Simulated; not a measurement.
## Single-point calculation of CmAs

System: CmAs (2 atoms in the cell).
Method: DFT PBE+U, scalar-relativistic, plane waves, PAW, Ueff = 2 eV on Cm f, spin-polarised.

It belongs to a series of runs on one base structure; here: volume 27.430 Å³/atom. Figures and captions count atoms from 1; the log counts them from 0 in places.

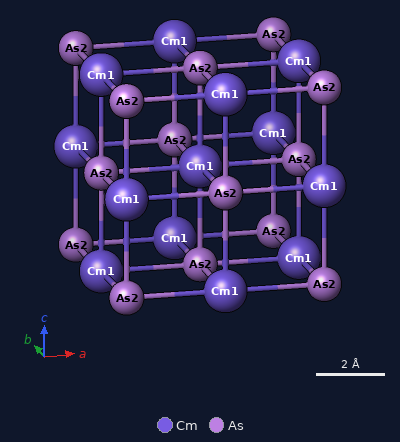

Figure 1. The structure as given in the input (ball-and-stick view of the cell 4 times as large as that of the calculation, set on its symmetry axes, seen slightly off an axis; atoms are numbered from 1 in the order of the input). Near neighbours in the crystal (not all of them lie inside the picture): Cm has 6 As at 3.02 Å; As has 6 Cm at 3.02 Å.

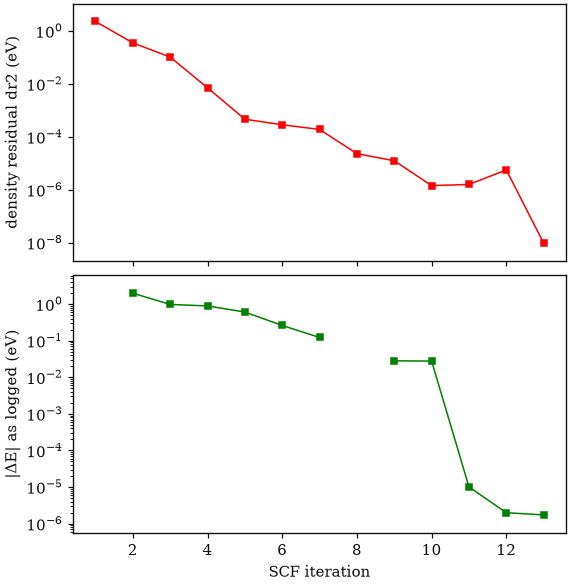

Figure 2. Convergence of the self-consistent field: density residual dr2 and size of the energy change against the SCF iteration. The residual comes down, with one marked jump up, by a factor of about 4, at step 12.

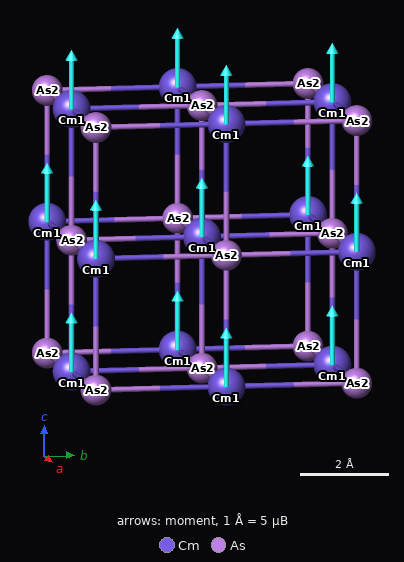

Figure 3. Magnetic moments of the sites as teal arrows (ball-and-stick view of the cell 4 times as large as that of the calculation, set on its symmetry axes, seen slightly off an axis; atoms are numbered from 1 in the order of the input); small moments hardly show. The run is collinear, so the axis drawn is arbitrary. Site moments: Cm1 (6.82 μB); As2 (−0.11 μB). They are counted near the atoms and needn't add up to the moment of the cell.

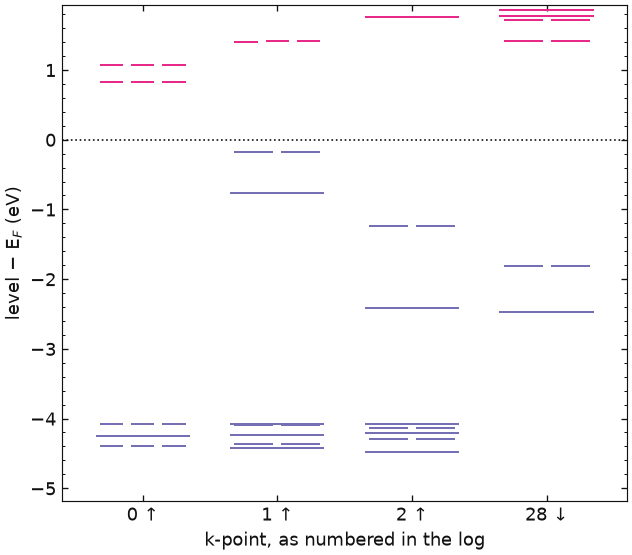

Figure 4. Kohn–Sham levels near the Fermi level (dotted) at the few k-points that the log prints; levels within 0.02 eV of each other stand side by side. The system is metallic on the full mesh.

These pictures come from the run below.

**The input**
```yaml
crystal:
  lattice:
    - [0.0, 3.0158562671, 3.0158562671]
    - [3.0158562671, 0.0, 3.0158562671]
    - [3.0158562671, 3.0158562671, 0.0]
  atoms:
    - { symbol: Cm, position: [0.5, 0.5, 0.5], spin: 7.52 }
    - { symbol: As, position: [0.0, 0.0, 0.0] }
basis:
  ecutwfc: 420
  ecutrho_ratio: 4
kpoints:
  mp_grid: { grid: [8, 8, 8] }
hamiltonian:
  xc: pbe
  hubbard:
    sites:
      - { species: Cm, l: f, u_eff: 2.0, starting_ns: start.occupation_matrices }
    ns_hold: { iters: 6 }
scf:
  occupations: { method: gaussian, width: 0.05 }
  lower_state_search: "off"
output:
  forces: true
  stress: true
  eigenvalues: true
  populations: true
  hubbard: { sites: [{ species: Cm, l: f }] }
magnetization:
  spin_polarized: true
```

Launch command:
```bash
dft run input.yaml --threads 4 --pin off --max-ram 8192MiB --backend cpu --events-out ev --progress --plain --runs-dir out
```

**What the program printed**
```
Cm: projections on atomic orbitals take those of the free atom [Xe 4f14 5d10] 5f7 6s2 6p6 6d1 7s2, of charge +0.00 (hamiltonian.pseudopotentials.projection_atoms); the dataset's partial waves leave at most 1.5e-4 of an orbital's norm unspanned inside its sphere
As: projections on atomic orbitals take those of the free atom [Ar] 3d10 4s2 4p3, of charge +0.00 (hamiltonian.pseudopotentials.projection_atoms); the dataset's partial waves leave at most 1.7e-6 of an orbital's norm unspanned inside its sphere
hamiltonian.hubbard.sites[].starting_ns: atoms 0 take their starting occupation matrices from start.occupation_matrices, whose run converged (SHA-256 )
Engine: dft, aarch64-unknown-linux-gnu
Pseudopotentials: kind: paw
Pseudopotential: Cm, paw, valence charge 18, recommended cutoff 420 eV (normal), Cm.paw
Pseudopotential: As, paw, valence charge 15, recommended cutoff 420 eV (normal), As.paw
Functional definition: PBE
  parameter kappa = 0.804
  parameter beta = 0.06672455060314922
  exchange = pbe_x(kappa = kappa, mu = beta*pi^2/3)
  correlation = pbe_c(beta = beta)
Crystal: 2 atoms, lattice volume = 54.861 Å³
Basis set: ecut = 420 eV, 1067 PW (Γ), exchange–correlation on 60×60×60 points (8 copies of the dense FFT grid, shifted against one another)
Bands: 25, of which v1, the nominal top of the filled ones, is band 17 counted from 1 (16 counted from 0)
Symmetry: 48 space group operations
Space group: Fm-3m (ITA 225), of the structure as read, at distance tolerance 3.8e-5 Å
Magnetic group: BNS 225.116 (UNI 1618), of the structure as read, at distance tolerance 3.8e-5 Å
k-points: 29 of 512
Non-local potential: Cm, projectors of the file, l = 0: 3, l = 1: 2, l = 2: 2, l = 3: 3
Non-local potential: As, projectors of the file, l = 0: 2, l = 1: 2, l = 2: 3, l = 3: 1
PAW form: soft (Blöchl's): semilocal exchange-correlation on the pseudo side does not see the compensation charge
PAW one-centre angular grid: Cm, 590 points (default); XC on 64 Gauss nodes
PAW one-centre angular grid: As, 590 points (default); XC on 64 Gauss nodes
Initial density: superposition of atomic densities (chi_scale 0.1, normalization cell, long waves kept (reshape's long-wave potential 0.00 eV rms))
Starting moments: Σ|m| = 7.52 μB on 1 of 2 sites
Initial wavefunctions: pseudopotential atomic-orbital guess
Functional: x = pbe(κ = 0.804, μ = 0.2195149727645171), c = pbe(β = 0.06672455060314922)
SCF iter   1: F=—  HF=-21051.945006 eV  |F-HF|=—  |Δ(HF+E_count)|=         —  Δρ=1.20e-1 (↑1.20e-1 ↓9.34e-2)  dr2=2.28e0  dr2_m=5.45e0  M=7.000 μB ∫|m|=7.152 μB  β_m=1.00  ethr=3.10e-3  ⟨swp⟩=5.8  Hψ=5309  notcnv=0
preconditioner: auto → none  [insulator: Δε(μ)=0.109 eV  Ē_g=11.636 eV  σ=0.050 eV  W_gap=0.87  n_scr=14 (ndim 8)  ℏωp=23.0 eV  f_vac=0.000  D(μ)=0.12/eV (n_scr^D=0)  ε∞_Penn≈4.9]
SCF iter   2: F=—  HF=-21049.963522 eV  |F-HF|=—  |Δ(HF+E_count)|=    1.98e0  Δρ=3.19e-2 (↑1.61e-2 ↓3.19e-2)  dr2=3.54e-1  dr2_m=2.14e-1  M=6.994 μB ∫|m|=7.236 μB  β_m=1.00  ethr=3.10e-3  ⟨swp⟩=2.8  Hψ=3459  notcnv=0  defer=93
SCF iter   3: F=—  HF=-21050.939965 eV  |F-HF|=—  |Δ(HF+E_count)|=   9.76e-1  Δρ=9.15e-3 (↑8.51e-3 ↓9.15e-3)  dr2=1.03e-1  dr2_m=2.47e-3  M=6.989 μB ∫|m|=7.222 μB  β_m=1.00  ethr=1.07e-3  ⟨swp⟩=2.0  Hψ=2673  notcnv=0  defer=93
SCF iter   4: F=—  HF=-21051.829155 eV  |F-HF|=—  |Δ(HF+E_count)|=   8.89e-1  Δρ=2.09e-3 (↑2.09e-3 ↓1.47e-3)  dr2=7.11e-3  dr2_m=8.06e-5  M=6.990 μB ∫|m|=7.219 μB  β_m=1.00  ethr=3.13e-4  ⟨swp⟩=2.1  Hψ=2463  notcnv=0  defer=93
SCF iter   5: F=—  HF=-21052.434084 eV  |F-HF|=—  |Δ(HF+E_count)|=   6.05e-1  Δρ=7.52e-4 (↑5.42e-4 ↓7.52e-4)  dr2=4.61e-4  dr2_m=6.96e-5  M=6.989 μB ∫|m|=7.223 μB  β_m=1.00  ethr=2.15e-5  ⟨swp⟩=2.5  Hψ=2988  notcnv=0  defer=93
SCF iter   6: F=—  HF=-21052.694473 eV  |F-HF|=—  |Δ(HF+E_count)|=   2.60e-1  Δρ=5.25e-4 (↑3.27e-4 ↓5.25e-4)  dr2=2.84e-4  dr2_m=3.16e-5  M=6.989 μB ∫|m|=7.228 μB  β_m=1.00  ethr=1.40e-6  ⟨swp⟩=3.0  Hψ=2862  notcnv=0  defer=93
SCF iter   7: F=—  HF=-21052.816786 eV  |F-HF|=—  |Δ(HF+E_count)|=   1.22e-1  Δρ=3.97e-4 (↑2.65e-4 ↓3.97e-4)  dr2=1.90e-4  dr2_m=7.18e-6  M=6.990 μB ∫|m|=7.230 μB  β_m=0.30  ethr=8.62e-7  ⟨swp⟩=2.9  Hψ=2616  notcnv=0  defer=93
Mixer restart at iter 7: flushing history
spin-set hold released at iteration 7 (site moments contracting): the magnetisation degrees of freedom join the quasi-Newton model from the next iteration; the mixer history was flushed
SCF iter   8: F=—  HF=-21052.873755 eV  |F-HF|=—  |Δ(HF+E_count)|=         —  Δρ=3.39e-4 (↑1.06e-4 ↓3.39e-4)  dr2=2.31e-5  dr2_m=1.96e-5  M=6.990 μB ∫|m|=7.230 μB  β_m=0.30  ethr=5.75e-7  ⟨swp⟩=2.5  Hψ=2585  notcnv=0  defer=93
SCF iter   9: F=—  HF=-21052.901833 eV  |F-HF|=—  |Δ(HF+E_count)|=   2.81e-2  Δρ=3.14e-4 (↑1.26e-4 ↓3.14e-4)  dr2=1.24e-5  dr2_m=2.21e-5  M=6.990 μB ∫|m|=7.231 μB  β_m=0.64  ethr=6.99e-8  ⟨swp⟩=3.0  Hψ=2980  notcnv=0  defer=93
SCF iter  10: F=—  HF=-21052.929570 eV  |F-HF|=—  |Δ(HF+E_count)|=   2.77e-2  Δρ=1.20e-4 (↑1.20e-4 ↓8.00e-5)  dr2=1.43e-6  dr2_m=4.85e-6  M=6.989 μB ∫|m|=7.233 μB  β_m=0.80  ethr=3.75e-8  ⟨swp⟩=3.0  Hψ=3403  notcnv=0  defer=93
SCF iter  11: F=—  HF=-21052.929581 eV  |F-HF|=—  |Δ(HF+E_count)|=   1.01e-5  Δρ=4.32e-5 (↑4.32e-5 ↓2.33e-5)  dr2=1.58e-6  dr2_m=3.85e-7  M=6.989 μB ∫|m|=7.233 μB  β_m=0.90  ethr=4.33e-9  ⟨swp⟩=2.0  Hψ=2326  notcnv=0  defer=93
SCF iter  12: F=—  HF=-21052.929583 eV  |F-HF|=—  |Δ(HF+E_count)|=   1.99e-6  Δρ=3.96e-5 (↑3.96e-5 ↓3.30e-5)  dr2=5.59e-6  dr2_m=6.92e-9  M=6.989 μB ∫|m|=7.233 μB  β_m=0.64  ethr=4.33e-9  ⟨swp⟩=2.3  Hψ=2322  notcnv=0  defer=93  recentre
SCF iter  13: F=-21052.929581 eV  HF=-21052.929581 eV  |F-HF|=5.45e-9  |Δ(HF+E_count)|=   1.73e-6  Δρ=4.37e-6 (↑4.37e-6 ↓1.60e-6)  dr2=9.53e-9  dr2_m=2.57e-9  M=6.989 μB ∫|m|=7.233 μB  ethr=3.03e-10  ⟨swp⟩=7.7  Hψ=6786  notcnv=0
SCF 1 converged in 13 iterations: F = -21052.929581 eV  dr2 = 9.53e-9
  greatest PAW one-centre occupation: 0.999 electrons in one spin orbital (limit 2), on the As atom at site 1 (counted from 0), in its partial waves of l = 2
SCF converged after 13 iterations
Magnetization: 6.9895 μB (19.9947 up, 13.0053 down)
Absolute magnetization: 7.2296 μB (∫|ρ↑−ρ↓|, with the PAW one-centre terms)
Spin contamination: 0.0422 ħ² per cell (⟨S²⟩ above its minimum at these occupations)
Per-site moments (μB) at R_I (Å): [(6.820230683333012, 1.24404071017875), (-0.11416992151812666, 1.24404071017875)]
Free energy (F): -21052.929581 eV
Harris-Foulkes:  -21052.929581 eV  (|F-HF|=5.45e-9)
Internal energy: -21052.929268 eV  (E = F + TS)
E sigma→0 (E₀):  -21052.929425 eV
Entropy (-TS):   -0.000313 eV (-0.156 meV/atom)
Fermi energy:    12.138303 eV
--- Per-component energies (eV) ---
  E_band       = -229.098658
  E_kinetic    = 458.166592
  E_local      = -3563.638572  (includes V_loc(G=0)·N_el)
  E_nonlocal   = 111.146204
  E_hartree    = 1644.825506
  E_xc         = -255.154626
  E_vxc        = -271.355517  (∫ρ·V_xc dr)
  E_hubbard    = 0.136595  (on-site DFT+U / exact-exchange correction)
  E_vhub       = -6.822865  (the Hubbard potential's part of the band-sum identity)
  E_paw        = -15741.441581  (= ΣΔE_a)
  E_vpaw       = -246.249663  (= ΣTr[D̂ρ^β])
  E_aug_tail   = 0.000010  (compensation charges beyond the density's cutoff)
  E_ewald      = -3706.969396
  E_smearing   = -0.000313  (= −TS)
  E_closure    = 0.000000  (closes the sum)
  Σ components = -21052.929581   (vs F -21052.929581, Δ=0.00e0)
--- Specified on-site occupations, and those of the state reported ---
  electrons in the specified blocks: 7.0969 specified, 7.0960 found
  site 0 (l=f) ↑: largest change of an orbital's occupation 0.0006; electrons 6.9811 specified, 6.9783 found; spectral distance 0.0012
  site 0 (l=f) ↓: largest change of an orbital's occupation 0.0004; electrons 0.1158 specified, 0.1177 found; spectral distance 0.0008
--- Forces (eV/Å), atoms counted from 1 ---
  atom   1  Cm     0.00000000    -0.00000000    -0.00000000
  atom   2  As    -0.00000000     0.00000000    -0.00000000
  max |Σ_I F_I| component: 8.77e-29 eV/Å
--- Stress (GPa, compression-positive) ---
       -2.570119      -0.000000      -0.000000
       -0.000000      -2.570119       0.000000
        0.000000      -0.000000      -2.570119
  P = ⅓ Tr σ = -2.5701 GPa (-25.701 kbar)
--- Band table (eV; the first three rows and the last of 58) ---
  k-point 0 ↑: bands = ["-39.8780", "-22.3429", "-22.3429", "-22.3311", "-22.3311", "-22.3311", "-9.6805", "-9.6805", "-9.6805", "1.2421", "7.7415", "7.7415", "7.7415", "7.8852", "8.0635", "8.0635", "8.0635", "12.9667", "12.9667", "12.9667", "13.2035", "13.2035", "13.2035", "14.1232", "14.1232"]
  k-point 1 ↑: bands = ["-39.8774", "-22.3430", "-22.3430", "-22.3311", "-22.3311", "-22.3311", "-9.7180", "-9.6831", "-9.6831", "1.4227", "7.7176", "7.7684", "7.7684", "7.8983", "8.0422", "8.0422", "8.0644", "11.3753", "11.9589", "11.9589", "13.5449", "13.5533", "13.5533", "15.3107", "15.3107"]
  k-point 2 ↑: bands = ["-39.8761", "-22.3433", "-22.3433", "-22.3311", "-22.3309", "-22.3309", "-9.8063", "-9.6895", "-9.6895", "1.8951", "7.6607", "7.8446", "7.8446", "7.9307", "7.9957", "7.9957", "8.0666", "9.7284", "10.9073", "10.9073", "13.9008", "14.2604", "14.2604", "17.1501", "17.1501"]
  k-point 28 ↓: bands = ["-36.0633", "-22.3619", "-22.3612", "-22.3498", "-22.3498", "-22.3492", "-7.1080", "-7.1080", "-7.0430", "2.3766", "9.6714", "10.3264", "10.3264", "13.5496", "13.5496", "13.8495", "13.8495", "13.9064", "13.9983", "14.0896", "15.8968", "15.8968", "16.1110", "18.0747", "18.2551"]
Occupation matrices written to [file]
--- Löwdin populations: 2 sites ---
  site symbol       q [e]    m [muB]
     0     Cm     17.6216     7.1662
     1     As     15.3445    -0.1836
  spilling = 0.001028 (of n_electrons = 33.000000)
--- Occupation matrices: 1 shell (run DFT+U table (all-electron-ortho-atomic); ε = 3.41e-4) ---
  Cm0 f_5F: site group Oh (m-3m)
  Cm0 f_5F up     Tr n = 6.9783  λ = 0.995 0.995 0.995 0.998 0.998 0.998 0.999  [3× z3 0.33 (T1u 1.00) T1u(1.00) | 3× z(x2-y2) 0.33 (T2u 1.00) T2u(1.00) | xyz 1.00 (A2u 1.00) A2u(1.00)]
  Cm0 f_5F dn     Tr n = 0.1177  λ = 0.001 0.010 0.010 0.010 0.029 0.029 0.029  [xyz 1.00 (A2u 1.00) A2u(1.00) | 3× z(x2-y2) 0.33 (T2u 1.00) T2u(1.00) | 3× z3 0.33 (T1u 1.00) T1u(1.00)]
  specified occupation → Cm0 f_5F up: matrix, ‖Δ‖_F = 0.0012, Tr Δ = +0.0028, displaced = 0.0014, d_λ = 0.0012; orbital distance = 0.0000
  specified occupation → Cm0 f_5F dn: matrix, ‖Δ‖_F = 0.0008, Tr Δ = -0.0019, displaced = 0.0010, d_λ = 0.0008; orbital distance = 0.0000
  Tr n, λ and their labels are of the run-group-symmetrised matrices; stabiliser: 48 of 96 elements of G0×{1,Θ} (closed), max defect 4.0e-15 at τ = 7.2e-5
```

**File populations.tsv**
```
# site	symbol	l	j	q_up	q_dn
# orbitals = lowdin
# n_electrons = 33.000000
# spilling = 0.001028
# projection_atom_Cm: [Xe 4f14 5d10] 5f7 6s2 6p6 6d1 7s2
# projection_atom_As: [Ar] 3d10 4s2 4p3
0	Cm	0_6S	-	0.984932	0.987399
0	Cm	0_7S	-	0.249664	0.228398
0	Cm	1_6P	-	2.990815	2.988013
0	Cm	2_6D	-	1.188992	0.902624
0	Cm	3_5F	-	6.979493	0.121267
1	As	0_4S	-	0.767201	0.776712
1	As	1_4P	-	1.814535	1.988865
1	As	2_3D	-	4.998704	4.998469
```

**Summary**

- outcome: converged
- space group (tolerance 0.01 Å): Fm-3m (225)
- electrons treated: 33
- free energy: −21052.9296 eV
- Fermi energy: 12.138 eV
- gap on the k-point mesh: none (metallic)
- net moment of the cell: 6.99 μB
- integrated absolute moment: 7.23 μB
- pressure: −2.57 GPa
- largest force (length of the vector): under 0.001 eV/Å
- hardware: 4 threads of Arm Neoverse V1, 24 GiB of memory available, shared host
- wall time: 3 s (CPU time 10 s)
- peak memory: 0.44 GiB

**Notes**

The electronic state found may not be the lowest one. DFT+U on an f shell has many self-consistent states, and spin–orbit coupling is left out here.
